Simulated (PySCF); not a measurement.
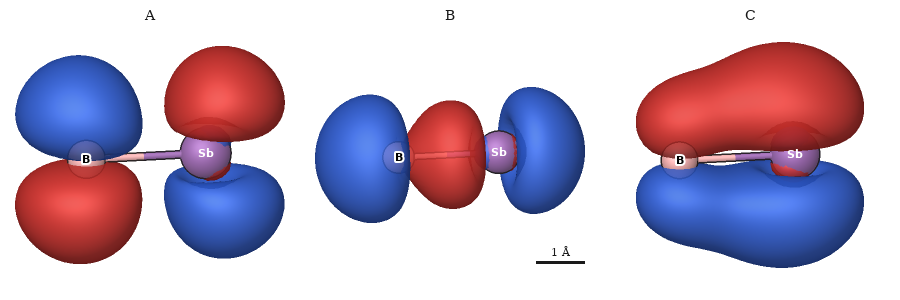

*BSb (charge +1, quartet). Three frontier α-spin orbitals, each drawn at the value that holds 80 % of its norm (blue and red are the two phases), in no order; of a degenerate pair one member is drawn.*

Core potentials replace the inner electrons of Sb.

Method: PySCF, PBE0/def2-SVPD, non-relativistic Hamiltonian with scalar-relativistic core potentials where named, at a bond length of 2.185 Å.

### Label each orbital by symmetry, say whether it is occupied, and order them by energy.

Orbital B: σ, occupied in this spin, −13.78 eV; shared between the atoms (B 60 %, Sb 40 %).
Orbital C: π, occupied in this spin, −13.55 eV; mainly on Sb (70 %).
Orbital A: π, empty in this spin, −8.83 eV; antibonding, with a node between the atoms.
